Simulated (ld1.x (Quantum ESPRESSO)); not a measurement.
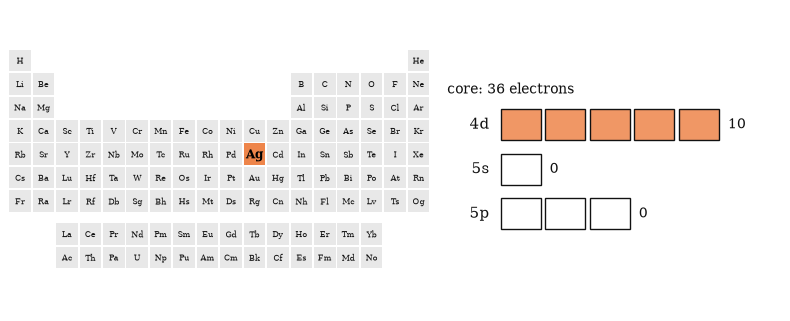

Left, the place of silver in the periodic table; right, the valence shells of the reference configuration: a box for each of the 2l + 1 orbitals, shaded by the share of the shell that is filled, with the electron count at the right.

Run report: Ag, pseudopotential generation (part 1 of 2)

Silver (Ag, Z = 47), core [Kr], reference valence 4d10 5s0 5p0 (an ion of charge +1), valence charge 11. Computed at this level: PAW potential, BLYP, fully relativistic, made with ld1.x (Quantum ESPRESSO) 7.5.

## Output
```
     Program LD1 v.7.5
     --------------------------- All-electron run ----------------------------

     Ag
     dirac relativistic calculation

     atomic number is 47.00
     dft =BLYP   lsd =0 sic =0 latt =0  beta=0.20 tr2=1.0E-14
     Exchange-correlation= BLYP
                           (   1   3   1   3   0   0   0)
     mesh =1237 r(mesh) =  99.46963 a.u. xmin = -7.00 dx = 0.01250
     1 Ry =  13.60569312 eV, c = 137.03599908

     n l j   nl                  e(Ry)          e(Ha)          e(eV)
     Spin orbit split results
     1 0 0.5 1S 1( 2.00)     -1861.5799      -930.7899    -25328.0844
     2 0 0.5 2S 1( 2.00)      -274.5290      -137.2645     -3735.1568
     2 1 0.5 2P 1( 2.00)      -255.1832      -127.5916     -3471.9444
     2 1 1.5 2P 1( 4.00)      -242.2897      -121.1448     -3296.5193
     3 0 0.5 3S 1( 2.00)       -50.8004       -25.4002      -691.1745
     3 1 0.5 3P 1( 2.00)       -43.1054       -21.5527      -586.4789
     3 1 1.5 3P 1( 4.00)       -40.8306       -20.4153      -555.5285
     4 0 0.5 4S 1( 2.00)        -7.5835        -3.7917      -103.1784
     4 1 0.5 4P 1( 2.00)        -5.1632        -2.5816       -70.2492
     4 1 1.5 4P 1( 4.00)        -4.7878        -2.3939       -65.1418
     3 2 1.5 3D 1( 4.00)       -27.2002       -13.6001      -370.0781
     3 2 2.5 3D 1( 6.00)       -26.7421       -13.3710      -363.8446
     4 2 1.5 4D 1( 4.00)        -1.1706        -0.5853       -15.9267
     4 2 2.5 4D 1( 6.00)        -1.1289        -0.5645       -15.3596
     5 0 0.5 5S 1( 0.00)        -0.8431        -0.4216       -11.4710
     5 1 0.5 5P 1( 0.00)        -0.4905        -0.2453        -6.6738
     5 1 1.5 5P 1( 0.00)        -0.4713        -0.2356        -6.4120
     Averaged results
     1 0     1S 1( 2.00)     -1861.5799      -930.7899    -25328.0844
     2 0     2S 1( 2.00)      -274.5290      -137.2645     -3735.1568
     2 1     2P 1( 6.00)      -246.5875      -123.2938     -3354.9943
     3 0     3S 1( 2.00)       -50.8004       -25.4002      -691.1745
     3 1     3P 1( 6.00)       -41.5889       -20.7944      -565.8453
     4 0     4S 1( 2.00)        -7.5835        -3.7917      -103.1784
     4 1     4P 1( 6.00)        -4.9130        -2.4565       -66.8442
     3 2     3D 1(10.00)       -26.9253       -13.4627      -366.3380
     4 2     4D 1(10.00)        -1.1456        -0.5728       -15.5864
     5 0     5S 1( 0.00)        -0.8431        -0.4216       -11.4710
     5 1     5P 1( 0.00)        -0.4777        -0.2388        -6.4992

     final scf error:  2.8E-15 reached in  30 iterations

     Etot =  -10635.078705 Ry,   -5317.539353 Ha, -144697.617200 eV

     Ekin =   11130.674067 Ry,    5565.337034 Ha,  151440.535613 eV
     Encl =  -25763.046541 Ry,  -12881.523271 Ha, -350524.105157 eV
     Eh   =    4296.983914 Ry,    2148.491957 Ha,   58463.444487 eV
     Exc  =    -299.690145 Ry,    -149.845072 Ha,   -4077.492143 eV

     normalization and overlap integrals

     s(1S/1S) =  1.000000  <r> =   0.0311  <r2> =    0.0013  r(max) =   0.0202
     s(2S/2S) =  1.000000  <r> =   0.1345  <r2> =    0.0214  r(max) =   0.1136
     s(2P/2P) =  1.000000  <r> =   0.1141  <r2> =    0.0160  r(max) =   0.0885
     s(2P/2P) =  1.000000  <r> =   0.1192  <r2> =    0.0173  r(max) =   0.0930
     s(3S/3S) =  1.000000  <r> =   0.3684  <r2> =    0.1554  r(max) =   0.3328
     s(3P/3P) =  1.000000  <r> =   0.3601  <r2> =    0.1508  r(max) =   0.3206
     s(3P/3P) =  1.000000  <r> =   0.3710  <r2> =    0.1599  r(max) =   0.3287
     s(4S/4S) =  1.000000  <r> =   0.9118  <r2> =    0.9432  r(max) =   0.8186
     s(4P/4P) =  1.000000  <r> =   0.9794  <r2> =    1.1008  r(max) =   0.8606
     s(4P/4P) =  1.000000  <r> =   1.0113  <r2> =    1.1743  r(max) =   0.8824
     s(3D/3D) =  1.000000  <r> =   0.3438  <r2> =    0.1410  r(max) =   0.2725
     s(3D/3D) =  1.000000  <r> =   0.3473  <r2> =    0.1437  r(max) =   0.2759
     s(4D/4D) =  1.000000  <r> =   1.3792  <r2> =    2.3347  r(max) =   1.0252
     s(4D/4D) =  1.000000  <r> =   1.4020  <r2> =    2.4164  r(max) =   1.0381
     s(5S/5S) =  1.000000  <r> =   2.8311  <r2> =    9.1326  r(max) =   2.3687
     s(5P/5P) =  1.000000  <r> =   3.6258  <r2> =   15.1014  r(max) =   3.0037
     s(5P/5P) =  1.000000  <r> =   3.7391  <r2> =   16.0404  r(max) =   3.1185

     ------------------------ End of All-electron run ------------------------

     --------------------- Generating PAW atomic setup --------------------

      Generating local potential from pseudized AE potential:
      Matching radius rcloc =   2.3000

      Local pseudo, rcloc= 2.282 Estimated cut-off energy=     4.56 Ry

      Computing core charge for PAW:

       r > 0.79 : true rho core
       r < 0.79 : rho core = a sin(br)/r    a=  18.02  b=   2.68

      Integrated core pseudo-charge :  10.74

     Fully relativistic calculation: |psi|^2

     Wfc 5S LC norm =  0.99995325 SC norm =  0.00004410 missing  0.00000265
     Speed at rcutus      0.558 a.u.,  v/c =  0.004068,  (v/c)^2 =  0.00001655

     Wfc 5P LC norm =  0.99997285 SC norm =  0.00002688 missing  0.00000028
     Speed at rcutus      0.532 a.u.,  v/c =  0.003885,  (v/c)^2 =  0.00001509

     Wfc 5P LC norm =  0.99997440 SC norm =  0.00002113 missing  0.00000447
     Speed at rcutus      0.516 a.u.,  v/c =  0.003768,  (v/c)^2 =  0.00001419

     Wfc 4D LC norm =  0.99978910 SC norm =  0.00021086 missing  0.00000004
     Speed at rcutus      0.252 a.u.,  v/c =  0.001843,  (v/c)^2 =  0.00000339

     Wfc 4D LC norm =  0.99979486 SC norm =  0.00020417 missing  0.00000097
     Speed at rcutus      0.271 a.u.,  v/c =  0.001977,  (v/c)^2 =  0.00000391
      Wfc-us  5S rcutus= 2.399  Estimated cut-off energy=     7.74 Ry
      Wfc-us  5S rcutus= 2.399  Estimated cut-off energy=     8.50 Ry
      Wfc-us  5P rcutus= 2.459  Estimated cut-off energy=    11.89 Ry
      Wfc-us  5P rcutus= 2.459  Estimated cut-off energy=    11.79 Ry
      Wfc-us  5P rcutus= 2.459  Estimated cut-off energy=    12.44 Ry
      Wfc-us  5P rcutus= 2.459  Estimated cut-off energy=    12.29 Ry
      Wfc-us  4D rcutus= 2.339  Estimated cut-off energy=    21.81 Ry
      Wfc-us  4D rcutus= 2.339  Estimated cut-off energy=    21.77 Ry
      Wfc-us  4D rcutus= 2.339  Estimated cut-off energy=    38.82 Ry
      Wfc-us  4D rcutus= 2.339  Estimated cut-off energy=    38.64 Ry
      Wfc-us  4F rcutus= 2.282  Estimated cut-off energy=    27.18 Ry
      Wfc-us  4F rcutus= 2.282  Estimated cut-off energy=    27.18 Ry
      Wfc-us  4F rcutus= 2.282  Estimated cut-off energy=    36.75 Ry
      Wfc-us  4F rcutus= 2.282  Estimated cut-off energy=    36.71 Ry

     Required augmentation: PSQ   radius:    2.450000

     Q pseudized with Bessel functions
     Expected ecutrho=     168.6066 due to l1=  3   l2=  3

     Estimated PAW energy = -356.520687 Ryd

     The PAW screened D coefficients
     0.87935     0.75227     0.00000     0.00000     0.00000     0.00000
     0.00000     0.00000     0.00000     0.00000     0.00000     0.00000
     0.00000     0.00000
     0.75227     0.65849     0.00000     0.00000     0.00000     0.00000
     0.00000     0.00000     0.00000     0.00000     0.00000     0.00000
     0.00000     0.00000
     0.00000     0.00000     0.25823     0.00000     0.29140     0.00000
     0.00000     0.00000     0.00000     0.00000     0.00000     0.00000
     0.00000     0.00000
     0.00000     0.00000     0.00000     0.22677     0.00000     0.27226
     0.00000     0.00000     0.00000     0.00000     0.00000     0.00000
     0.00000     0.00000
     0.00000     0.00000     0.29140     0.00000     0.33779     0.00000
     0.00000     0.00000     0.00000     0.00000     0.00000     0.00000
     0.00000     0.00000
     0.00000     0.00000     0.00000     0.27226     0.00000     0.33471
     0.00000     0.00000     0.00000     0.00000     0.00000     0.00000
     0.00000     0.00000
     0.00000     0.00000     0.00000     0.00000     0.00000     0.00000
    -1.47012     0.00000    -1.12554     0.00000     0.00000     0.00000
     0.00000     0.00000
     0.00000     0.00000     0.00000     0.00000     0.00000     0.00000
     0.00000    -1.42535     0.00000    -1.08673     0.00000     0.00000
     0.00000     0.00000
     0.00000     0.00000     0.00000     0.00000     0.00000     0.00000
    -1.12554     0.00000    -3.50820     0.00000     0.00000     0.00000
     0.00000     0.00000
     0.00000     0.00000     0.00000     0.00000     0.00000     0.00000
     0.00000    -1.08673     0.00000    -3.08830     0.00000     0.00000
     0.00000     0.00000
     0.00000     0.00000     0.00000     0.00000     0.00000     0.00000
     0.00000     0.00000     0.00000     0.00000     0.28569     0.00000
    -0.18860     0.00000
     0.00000     0.00000     0.00000     0.00000     0.00000     0.00000
     0.00000     0.00000     0.00000     0.00000     0.00000     0.28601
     0.00000    -0.18843
     0.00000     0.00000     0.00000     0.00000     0.00000     0.00000
     0.00000     0.00000     0.00000     0.00000    -0.18860     0.00000
     0.09396     0.00000
     0.00000     0.00000     0.00000     0.00000     0.00000     0.00000
     0.00000     0.00000     0.00000     0.00000     0.00000    -0.18843
     0.00000     0.09299

     The PAW descreened D coefficients (US)
     0.60840     0.52184     0.00000     0.00000     0.00000     0.00000
     0.00000     0.00000     0.00000     0.00000     0.00000     0.00000
     0.00000     0.00000
     0.52184     0.44779     0.00000     0.00000     0.00000     0.00000
     0.00000     0.00000     0.00000     0.00000     0.00000     0.00000
     0.00000     0.00000
     0.00000     0.00000     0.30192     0.00000     0.35175     0.00000
     0.00000     0.00000     0.00000     0.00000     0.00000     0.00000
     0.00000     0.00000
     0.00000     0.00000     0.00000     0.30552     0.00000     0.37792
     0.00000     0.00000     0.00000     0.00000     0.00000     0.00000
     0.00000     0.00000
     0.00000     0.00000     0.35175     0.00000     0.40941     0.00000
     0.00000     0.00000     0.00000     0.00000     0.00000     0.00000
     0.00000     0.00000
     0.00000     0.00000     0.00000     0.37792     0.00000     0.46709
     0.00000     0.00000     0.00000     0.00000     0.00000     0.00000
     0.00000     0.00000
     0.00000     0.00000     0.00000     0.00000     0.00000     0.00000
     1.96784     0.00000     0.15277     0.00000     0.00000     0.00000
     0.00000     0.00000
     0.00000     0.00000     0.00000     0.00000     0.00000     0.00000
     0.00000     1.89695     0.00000     0.22664     0.00000     0.00000
     0.00000     0.00000
     0.00000     0.00000     0.00000     0.00000     0.00000     0.00000
     0.15277     0.00000    -3.19684     0.00000     0.00000     0.00000
     0.00000     0.00000
     0.00000     0.00000     0.00000     0.00000     0.00000     0.00000
     0.00000     0.22664     0.00000    -3.43707     0.00000     0.00000
     0.00000     0.00000
     0.00000     0.00000     0.00000     0.00000     0.00000     0.00000
     0.00000     0.00000     0.00000     0.00000     0.02699     0.00000
     0.28396     0.00000
     0.00000     0.00000     0.00000     0.00000     0.00000     0.00000
     0.00000     0.00000     0.00000     0.00000     0.00000     0.02677
     0.00000     0.28567
     0.00000     0.00000     0.00000     0.00000     0.00000     0.00000
     0.00000     0.00000     0.00000     0.00000     0.28396     0.00000
     0.77300     0.00000
     0.00000     0.00000     0.00000     0.00000     0.00000     0.00000
     0.00000     0.00000     0.00000     0.00000     0.00000     0.28567
     0.00000     0.77086

     ------------------- End of pseudopotential generation -------------------

     --------------------------- All-electron run ----------------------------

     Ag
     dirac relativistic calculation

     atomic number is 47.00
     dft = SLA  LYP  B88  BLYP   lsd =0 sic =0 latt =0  beta=0.20 tr2=1.0E-14
     Exchange-correlation=  SLA  LYP  B88  BLYP
                           (   1   3   1   3   0   0   0)
     mesh =1237 r(mesh) =  99.46963 a.u. xmin = -7.00 dx = 0.01250
     1 Ry =  13.60569312 eV, c = 137.03599908

     n l j   nl                  e(Ry)          e(Ha)          e(eV)
     Spin orbit split results
     1 0 0.5 1S 1( 2.00)     -1861.5799      -930.7899    -25328.0844
     2 0 0.5 2S 1( 2.00)      -274.5290      -137.2645     -3735.1568
     2 1 0.5 2P 1( 2.00)      -255.1832      -127.5916     -3471.9444
     2 1 1.5 2P 1( 4.00)      -242.2897      -121.1448     -3296.5193
     3 0 0.5 3S 1( 2.00)       -50.8004       -25.4002      -691.1745
     3 1 0.5 3P 1( 2.00)       -43.1054       -21.5527      -586.4789
     3 1 1.5 3P 1( 4.00)       -40.8306       -20.4153      -555.5285
     4 0 0.5 4S 1( 2.00)        -7.5835        -3.7917      -103.1784
     4 1 0.5 4P 1( 2.00)        -5.1632        -2.5816       -70.2492
     4 1 1.5 4P 1( 4.00)        -4.7878        -2.3939       -65.1418
     3 2 1.5 3D 1( 4.00)       -27.2002       -13.6001      -370.0781
     3 2 2.5 3D 1( 6.00)       -26.7421       -13.3710      -363.8446
     4 2 1.5 4D 1( 4.00)        -1.1706        -0.5853       -15.9267
     4 2 2.5 4D 1( 6.00)        -1.1289        -0.5645       -15.3596
     5 0 0.5 5S 1( 0.00)        -0.8431        -0.4216       -11.4710
     5 1 0.5 5P 1( 0.00)        -0.4905        -0.2453        -6.6738
     5 1 1.5 5P 1( 0.00)        -0.4713        -0.2356        -6.4120
     Averaged results
     1 0     1S 1( 2.00)     -1861.5799      -930.7899    -25328.0844
     2 0     2S 1( 2.00)      -274.5290      -137.2645     -3735.1568
     2 1     2P 1( 6.00)      -246.5875      -123.2938     -3354.9943
     3 0     3S 1( 2.00)       -50.8004       -25.4002      -691.1745
     3 1     3P 1( 6.00)       -41.5889       -20.7944      -565.8453
     4 0     4S 1( 2.00)        -7.5835        -3.7917      -103.1784
     4 1     4P 1( 6.00)        -4.9130        -2.4565       -66.8442
     3 2     3D 1(10.00)       -26.9253       -13.4627      -366.3380
     4 2     4D 1(10.00)        -1.1456        -0.5728       -15.5864
     5 0     5S 1( 0.00)        -0.8431        -0.4216       -11.4710
     5 1     5P 1( 0.00)        -0.4777        -0.2388        -6.4992

     final scf error:  2.8E-15 reached in  30 iterations

     Etot =  -10635.078705 Ry,   -5317.539353 Ha, -144697.617200 eV

     Ekin =   11130.674067 Ry,    5565.337034 Ha,  151440.535613 eV
     Encl =  -25763.046541 Ry,  -12881.523271 Ha, -350524.105157 eV
     Eh   =    4296.983914 Ry,    2148.491957 Ha,   58463.444487 eV
     Exc  =    -299.690145 Ry,    -149.845072 Ha,   -4077.492143 eV

     normalization and overlap integrals

     s(1S/1S) =  1.000000  <r> =   0.0311  <r2> =    0.0013  r(max) =   0.0202
     s(2S/2S) =  1.000000  <r> =   0.1345  <r2> =    0.0214  r(max) =   0.1136
     s(2P/2P) =  1.000000  <r> =   0.1141  <r2> =    0.0160  r(max) =   0.0885
     s(2P/2P) =  1.000000  <r> =   0.1192  <r2> =    0.0173  r(max) =   0.0930
     s(3S/3S) =  1.000000  <r> =   0.3684  <r2> =    0.1554  r(max) =   0.3328
     s(3P/3P) =  1.000000  <r> =   0.3601  <r2> =    0.1508  r(max) =   0.3206
     s(3P/3P) =  1.000000  <r> =   0.3710  <r2> =    0.1599  r(max) =   0.3287
     s(4S/4S) =  1.000000  <r> =   0.9118  <r2> =    0.9432  r(max) =   0.8186
     s(4P/4P) =  1.000000  <r> =   0.9794  <r2> =    1.1008  r(max) =   0.8606
     s(4P/4P) =  1.000000  <r> =   1.0113  <r2> =    1.1743  r(max) =   0.8824
     s(3D/3D) =  1.000000  <r> =   0.3438  <r2> =    0.1410  r(max) =   0.2725
     s(3D/3D) =  1.000000  <r> =   0.3473  <r2> =    0.1437  r(max) =   0.2759
     s(4D/4D) =  1.000000  <r> =   1.3792  <r2> =    2.3347  r(max) =   1.0252
     s(4D/4D) =  1.000000  <r> =   1.4020  <r2> =    2.4164  r(max) =   1.0381
     s(5S/5S) =  1.000000  <r> =   2.8311  <r2> =    9.1326  r(max) =   2.3687
     s(5P/5P) =  1.000000  <r> =   3.6258  <r2> =   15.1014  r(max) =   3.0037
     s(5P/5P) =  1.000000  <r> =   3.7391  <r2> =   16.0404  r(max) =   3.1185

     ------------------------ End of All-electron run ------------------------

     Computing logarithmic derivative in   2.63431
     Computing logarithmic derivative in   2.63431
     Computing the partial wave expansion
     R is outside the sphere for l=    0 j= 0.50
     R is outside the sphere for l=    0 j= 0.50
     R is outside the sphere for l=    1 j= 0.50
     R is outside the sphere for l=    1 j= 0.50
     R is outside the sphere for l=    1 j= 1.50
     R is outside the sphere for l=    1 j= 1.50
     R is outside the sphere for l=    2 j= 1.50
     R is outside the sphere for l=    2 j= 1.50
     R is outside the sphere for l=    2 j= 2.50
     R is outside the sphere for l=    2 j= 2.50
     R is outside the sphere for l=    3 j= 2.50
     R is outside the sphere for l=    3 j= 2.50
     R is outside the sphere for l=    3 j= 3.50
     R is outside the sphere for l=    3 j= 3.50

     ---------------------- Testing the pseudopotential ----------------------

     Ag
     dirac relativistic calculation

     atomic number is 47.00   valence charge is 11.00
     dft = SLA  LYP  B88  BLYP   lsd =0 sic =0 latt =0  beta=0.20 tr2=1.0E-14
     mesh =1237 r(mesh) =  99.46963 xmin = -7.00 dx = 0.01250

     n l  j  nl             e AE (Ry)       e PS (Ry)    De AE-PS (Ry)
     3 2 1.5 4D   1( 4.00)       -1.17059       -1.13491       -0.03568  !
     3 2 2.5 4D   1( 6.00)       -1.12891       -1.09376       -0.03515  !
     1 0 0.5 5S   1( 0.00)       -0.84310       -0.83273       -0.01037  !
     2 1 0.5 5P   1( 0.00)       -0.49052       -0.48277       -0.00775  !
     2 1 1.5 5P   1( 0.00)       -0.47127       -0.46606       -0.00521  !

     eps = 5.2E-15  iter = 19

     Etot =  -10635.078705 Ry,   -5317.539353 Ha, -144697.617200 eV
     Etotps =  -356.443480 Ry,    -178.221740 Ha,   -4849.660606 eV

     Ekin =     158.808946 Ry,      79.404473 Ha,    2160.705781 eV
     Encl =    -281.429928 Ry,    -140.714964 Ha,   -3829.049229 eV
     Ehrt =      66.002276 Ry,      33.001138 Ha,     898.006717 eV
     Ecxc =    -299.824775 Ry,    -149.912387 Ha,   -4079.323875 eV

     ---------------------- End of pseudopotential test ----------------------
```

## Output of the test run (extracts)
```
     ---------------------- Testing the pseudopotential ----------------------

     Ag
     dirac relativistic calculation

     atomic number is 47.00   valence charge is 11.00
     dft =SLA  LYP  B88  BLYP   lsd =0 sic =0 latt =0  beta=0.20 tr2=1.0E-14
     mesh =1237 r(mesh) =  99.46963 xmin = -7.00 dx = 0.01250

     n l  j  nl             e AE (Ry)       e PS (Ry)    De AE-PS (Ry)
     3 2 1.5 4D   1( 4.00)       -1.17059       -1.13491       -0.03568  !
     3 2 2.5 4D   1( 6.00)       -1.12891       -1.09376       -0.03515  !
     1 0 0.5 5S   1( 0.00)       -0.84310       -0.83273       -0.01037  !
     2 1 0.5 5P   1( 0.00)       -0.49052       -0.48277       -0.00775  !
     2 1 1.5 5P   1( 0.00)       -0.47127       -0.46606       -0.00521  !

     eps = 8.5E-15  iter = 20

     Etot =  -10635.078705 Ry,   -5317.539353 Ha, -144697.617200 eV
     Etotps =  -356.443482 Ry,    -178.221741 Ha,   -4849.660629 eV

     Ekin =     158.808945 Ry,      79.404473 Ha,    2160.705771 eV
     Encl =    -281.429929 Ry,    -140.714964 Ha,   -3829.049248 eV
     Ehrt =      66.002277 Ry,      33.001138 Ha,     898.006724 eV
     Ecxc =    -299.824775 Ry,    -149.912387 Ha,   -4079.323876 eV

     ---------------------- End of pseudopotential test ----------------------

     ---------------------- Testing the pseudopotential ----------------------

     Ag
     dirac relativistic calculation

     atomic number is 47.00   valence charge is 11.00
     dft =SLA  LYP  B88  BLYP   lsd =0 sic =0 latt =0  beta=0.20 tr2=1.0E-14
     mesh =1237 r(mesh) =  99.46963 xmin = -7.00 dx = 0.01250

     n l  j  nl             e AE (Ry)       e PS (Ry)    De AE-PS (Ry)
     3 2 1.5 4D   1( 4.00)       -0.56409       -0.53193       -0.03216  !
     3 2 2.5 4D   1( 6.00)       -0.52310       -0.49151       -0.03159  !
     1 0 0.5 5S   1( 1.00)       -0.32743       -0.32213       -0.00530  !
     2 1 0.5 5P   1( 0.00)       -0.06261       -0.06068       -0.00192
     2 1 1.5 5P   1( 0.00)       -0.05443       -0.05398       -0.00046

     eps = 4.1E-15  iter = 35

     Etot =  -10635.657417 Ry,   -5317.828709 Ha, -144705.490980 eV
     Etotps =  -357.016561 Ry,    -178.508281 Ha,   -4857.457770 eV
     dEtot_ae =      -0.578712 Ry
     dEtot_ps =      -0.573079 Ry,   Delta E=      -0.005633 Ry

     Ekin =     159.212451 Ry,      79.606225 Ha,    2166.195747 eV
     Encl =    -288.444449 Ry,    -144.222224 Ha,   -3924.486652 eV
     Ehrt =      72.378836 Ry,      36.189418 Ha,     984.764232 eV
     Ecxc =    -300.163399 Ry,    -150.081700 Ha,   -4083.931097 eV

     ---------------------- End of pseudopotential test ----------------------
```

(Continued in part 2.) Outcome of the run: generated; the pseudo-atom misses its reference levels by up to 0.49 eV (4d).

Cost: the run behind this took 7.8 s on one thread (processor not recorded).
